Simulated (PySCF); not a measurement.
# C₄H₈O₂Si (SMILES C=C[SiH2]OC(C)=O): what the fields show

```xyz
15

C    -2.5197    0.2980    0.0035
C    -2.3924   -0.9125   -0.5514
Si   -0.7526   -1.7174   -0.8970
O     0.3829   -0.5450   -0.3584
C     1.6871   -0.8359   -0.4558
C     2.5663    0.2708    0.0412
O     2.0721   -1.8862   -0.9032
H    -1.6430    0.8902    0.2860
H    -3.5000    0.7472    0.1981
H    -3.3045   -1.4650   -0.8153
H    -0.5614   -1.9726   -2.3513
H    -0.5869   -2.9781   -0.1232
H     2.3203    0.4967    1.0890
H     2.3722    1.1840   -0.5405
H     3.6189   -0.0183   -0.0488
```

Geometry: PBE0-D3(BJ)/def2-SVP.

These are results of PySCF 2.14.0, PBE0/pcSseg-1, SCF density, gas phase, non-relativistic, not measurements.

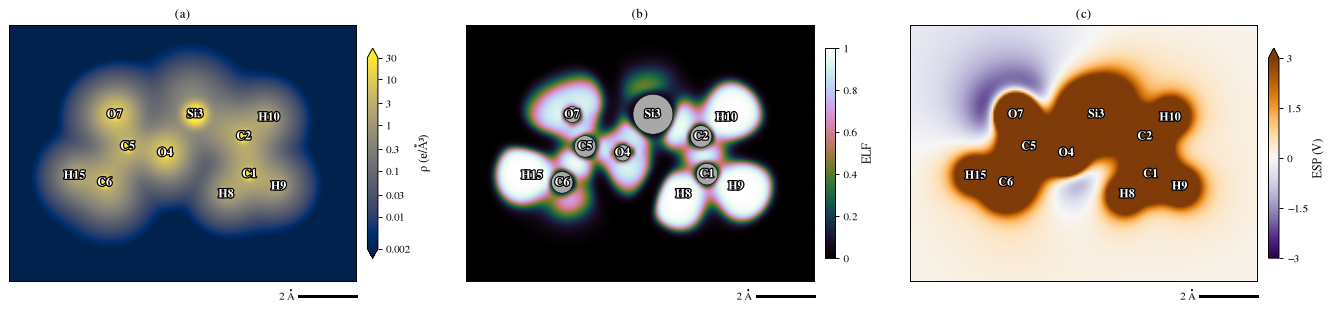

Figure 1. (a) total electron density; (b) ELF; (c) molecular electrostatic potential on the plane of atoms C1, C2 and H10. Grey discs cover the atomic cores in the ELF map.

### Interpret the plot.

- The plane passes through C, Si, O and H nuclei.
- C–O (1.20 Å): the density is about 3.3 e/Å³ at the midpoint; the ELF peaks at about 0.85 between the atoms (a multiple bond).
- C–C (1.34 Å): the density is about 2.2 e/Å³ at the midpoint; the ELF peaks at about 0.95 between the atoms; a short, multiple covalent bond.
- Si–O (1.72 Å): the density is about 0.97 e/Å³ at the midpoint; the ELF peaks at about 0.90 between the atoms: a polar covalent bond.
- C–Si (1.86 Å): the density is about 0.99 e/Å³ at the midpoint; the ELF peaks at about 0.95 between the atoms, as expected for a covalent bond.
- C–H (1.10 Å): ρ at the midpoint is about 2 e/Å³; the ELF climbs to about 1 towards the hydrogen, as it does in any bond to H; an ordinary covalent bond to hydrogen.
- The ELF also peaks beside O4 and O7, away from the bonds: lone-pair regions.
- In this plane, outside the dense part of the molecule, the potential is most negative (−2.1 V) near O7.

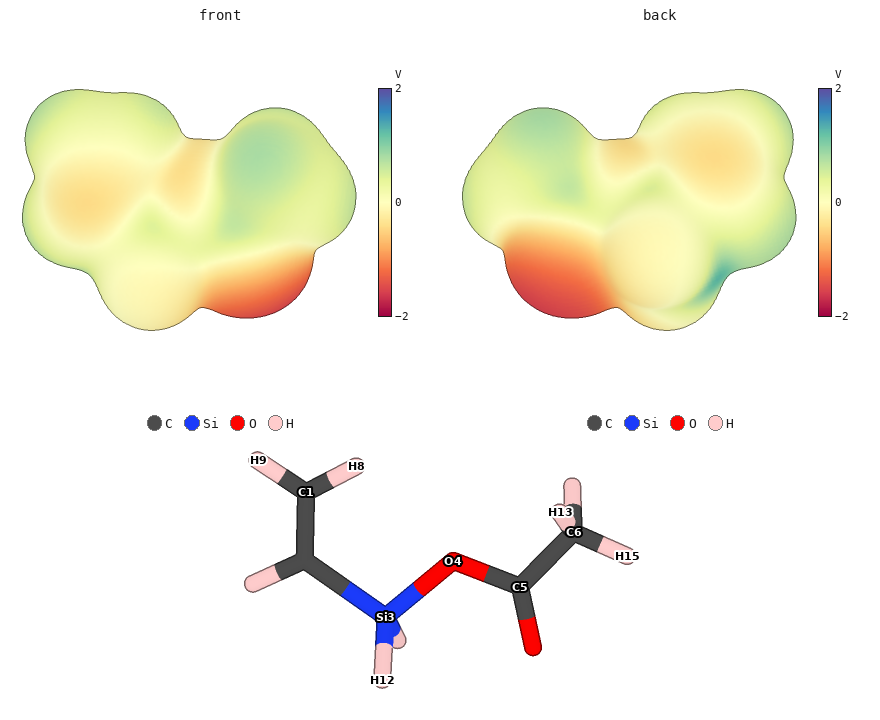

Figure 2. The electrostatic potential painted on the density surface at 0.001 e/bohr³, seen from the front and from behind; red is negative and blue positive. The bare structure is drawn below in the same view.

### Where is the surface potential most negative and most positive?

The most negative region (about −1.5 V) lies over O7, the most positive (about +1.2 V) over Si3. O7 is a likely acceptor of a hydrogen bond.

### What dipole moment does the calculation give?

Its dipole moment is 2.45 D.

Run time: the PBE0/pcSseg-1 NMR shielding run behind this (15 atoms in its input) took 65 s of wall time on one thread of Intel Xeon at 2.5 GHz, with a peak memory of 0.8 GiB. The host was shared with other jobs, which can slow a run.
